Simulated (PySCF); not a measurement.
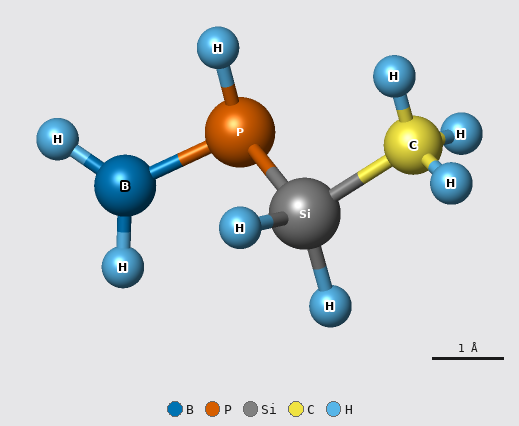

The structure (ball-and-stick view, seen at a tilt). Bond lengths as drawn: B–H 1.17 Å, B–P 1.82 Å, C–H 1.09 Å, C–Si 1.90 Å, H–P 1.38 Å, H–Si 1.47 Å and P–Si 2.23 Å.

**Run report: CH8BPSi, NMR shielding calculation**

System: CH8BPSi, SMILES BP[SiH2]C.
Method: GIAO BLYP/pcSseg-1 NMR shielding, non-relativistic, gas phase (PySCF 2.14.0).

The run did not end well. The geometry comes from this level: GFN2-xTB.

### Output
```
final grid: 89248 points
cycle   1  E = -698.4919695603  dE = -1.502e-03  |g| = 5.074e-01  |ddm| = 3.017e+00
cycle   2  E = -698.3944585798  dE =  9.751e-02  |g| = 7.504e-01  |ddm| = 1.271e+00
cycle   3  E = -698.5662411635  dE = -1.718e-01  |g| = 6.692e-02  |ddm| = 8.520e-01
cycle   4  E = -698.5675708455  dE = -1.330e-03  |g| = 3.406e-02  |ddm| = 1.422e-01
cycle   5  E = -698.5678981749  dE = -3.273e-04  |g| = 8.952e-03  |ddm| = 5.600e-02
SCF not converged, last energy = -698.5678981749
```

This output came from the following input.

### Input
```
{"job": {"kind": "nmr", "xc": "BLYP", "basis": "pcSseg-1", "pop": true, "scf": {"max_cycle": 5, "aux": "cc-pvdz-ri"}}, "charge": 0, "multiplicity": 1}
B      2.642902    -0.155957     0.542267
P      1.041722     0.664512     0.843129
Si    -0.542856    -0.630195    -0.048006
C     -2.159210     0.365279    -0.003760
H      3.558847     0.440658     0.129244
H      2.765154    -1.264610     0.898039
H      1.046348     1.738679    -0.021180
H     -0.621947    -1.819929     0.806352
H     -0.250606    -1.049658    -1.429414
H     -2.992758    -0.232837    -0.357521
H     -2.099449     1.252684    -0.627622
H     -2.386947     0.690689     1.007163
```

The first line tells a small driver script what to run in PySCF; the rest is the geometry in Å.

Launch command:
```bash
OMP_NUM_THREADS=1 python <driver script> task.json out
```

### Outcome

| quantity | value |
| --- | --- |
| outcome | not converged |
| total energy | −698.567898 hartree |
| HOMO | −6.17 eV |
| LUMO | −2.35 eV |
| dipole moment | 1.82 D |
| hardware | 1 CPU thread, shared host |
| wall time | 4.4 s |
| peak memory | 0.44 GiB |

### What went wrong

Some settings of this run were drawn to be unusual or wrong. The run did not converge. At least one of its steps failed, so the values that rest on that step are not results.

Hardware used: one thread of Arm Neoverse N1. The machine was shared with other jobs.
